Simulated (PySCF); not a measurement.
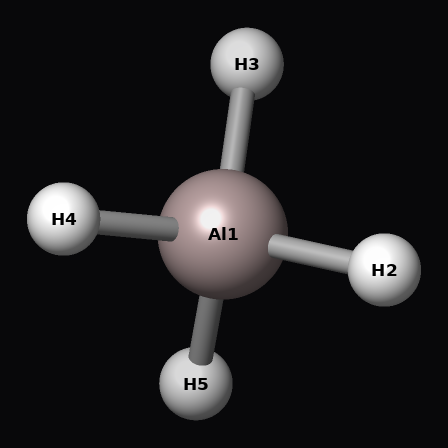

State: charge −1, singlet. The computed structure is the end point of a GFN2-xTB optimisation. No frequency run is at hand to confirm it as a minimum.

Give the bond lengths.

| bond | length (Å) |
| --- | --- |
| Al1–H2 | 1.629 |
| Al1–H3 | 1.627 |
| Al1–H4 | 1.628 |
| Al1–H5 | 1.628 |

Cost: the TDDFT wB97X-D/def2-SVPD run behind this (5 atoms in its input) took 0.9 s on one thread (processor not recorded).
